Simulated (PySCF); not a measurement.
## A study: MnMe3 (C$_{3}$H$_{9}$Mn, quintet)

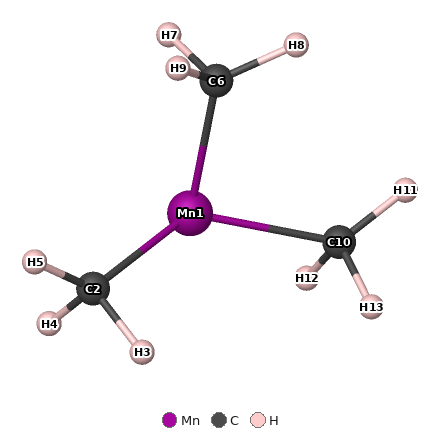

The molecule, with its atoms numbered as below. No frequency check shows the geometry to be a minimum.

Geometry (Å), atoms numbered from 1:

```
Mn1     -0.0001   -0.1605   -0.3104
C2      -1.8203   -0.6442    0.3268
H3      -1.6732   -1.2062    1.2735
H4      -1.9135   -1.3703   -0.5129
H5      -2.7564   -0.1015    0.4075
C6       0.0019    1.7701    0.1901
H7      -0.0115    2.0200   -0.9171
H8       0.8875    2.2389    0.6302
H9      -0.8748    2.2367    0.6501
C10      1.8189   -0.6462    0.3270
H11      2.7614   -0.1080    0.3549
H12      1.8798   -1.4059   -0.4880
H13      1.7009   -1.1704    1.2975
```

Part 1: Bonding charge

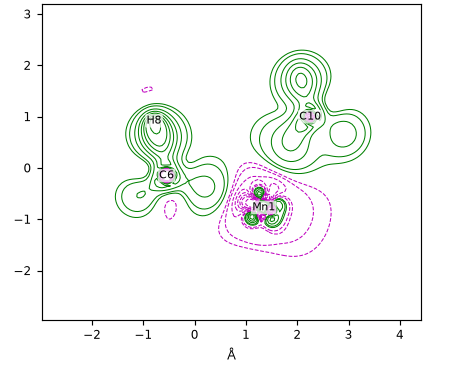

Deformation density (molecule less spherical, spin-averaged free atoms) in the plane of Mn1, C6, H8 and C10; contours at ±0.05 to ±0.8 e/Å³; solid green lines: gain, dashed magenta lines: loss.

Method: PBE0/def2-TZVP; geometry: GFN2-xTB; program: PySCF. This is a single-reference result, which may miss multireference character in this system. The stability of the open-shell solution wasn't checked. GFN2-xTB doesn't know the spin state, so this open-shell geometry is rough.

> How much density has each bond in this plane gained at its critical point, relative to the free atoms?

C6–H8: +0.70 e/Å³ at the bond critical point (bond length 1.09 Å, Mayer order 1.0). Mn1–C6: +0.20 e/Å³ at the bond critical point (bond length 1.99 Å, Mayer order 0.8). Mn1–C10: +0.19 e/Å³ at the bond critical point (bond length 1.99 Å, Mayer order 0.8). In all, 2.7 electrons gather in the regions of gain relative to the promolecule.

> Where do the Hirshfeld charges lie?

The highest Hirshfeld charge is on Mn1 (+0.63 e), the lowest on C2 and C10 (−0.31 e).

Part 2: Local ionisation energy

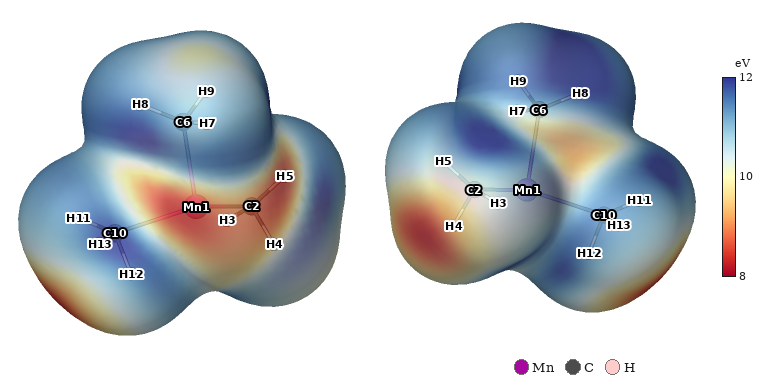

Average local ionisation energy on the surface of electron density 0.001 a.u. (back view left, front view right).

> Where are the most loosely bound electrons on this surface?

The lowest value is 8.3 eV, 1.8 Å from H12, and at like points elsewhere. Further minima include 8.4 eV, near Mn1 (2.13 Å) and H12 (2.30 Å), over C10 (2.5 Å); 9.2 eV, off the Mn1–C6 bond (2.3 Å from its atoms); 10.0 eV, 1.7 Å from H7. For comparison, the highest occupied orbital lies at −5.4 eV.

Part 3: Spin density

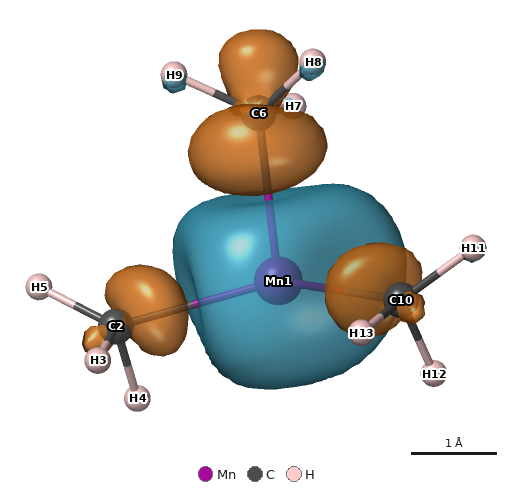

Spin density ρα − ρβ at ±0.03 e/Å³ (light blue: excess α, orange: excess β).

> Give the atomic spin populations that go with this picture.

Hirshfeld spin populations: Mn1 +4.02. Spin polarisation leaves negative spin on C6 (−0.15). ⟨S²⟩ = 6.19, against 6.00 for a pure state. The picture also shows regions of β spin from spin polarisation; the Hirshfeld sums, whose atoms overlap, net them against the α spin of neighbours.

Part 4: In an electric field

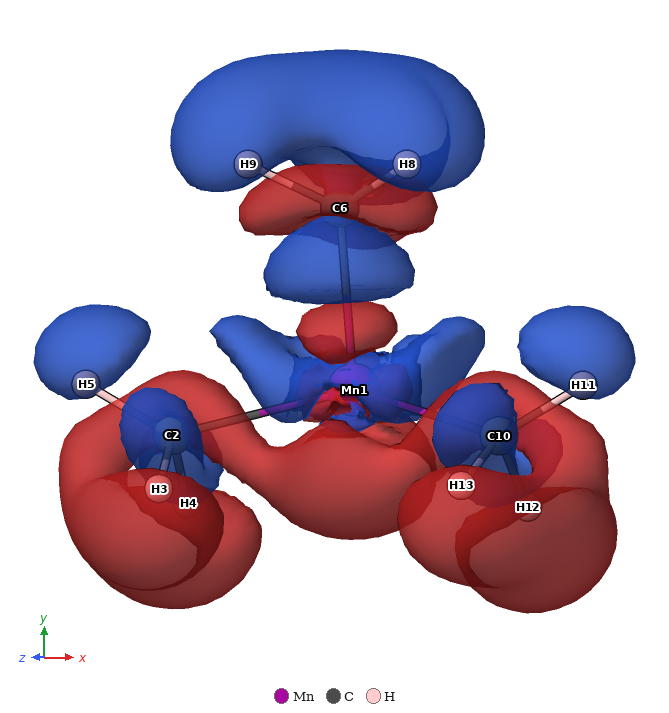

Change of the electron density in a uniform field of 0.26 V/Å, surfaces at ±0.0015 e/Å³ (red: gain, blue: loss).

Computed with PySCF, r2SCAN/def2-SVPD, geometry: GFN2-xTB. This is a single-reference result, which may miss multireference character in this system. The stability of the open-shell solution wasn't checked. GFN2-xTB doesn't know the spin state, so this open-shell geometry is rough.

> Along which Cartesian direction does the field point?

Along +y: electrons gather on the −y side, against the field.

> What dipole is induced, and what polarisability does it imply?

The induced dipole is 1.08 D (along the field); α along this axis, from the fields in both directions, is 84 bohr³ (12.5 Å³).

> Which atoms gain and lose the most charge?

Electrons gather most on H12 (Hirshfeld charge changes by −0.010 e) and leave C6 most (+0.013 e); 0.087 electrons are displaced in all.

Of two timed runs behind this (inputs of 13 atoms), the shorter needed 3.8 min of wall time and the longer 12 min, on one thread of Arm Neoverse V2. The hosts were shared with other jobs.
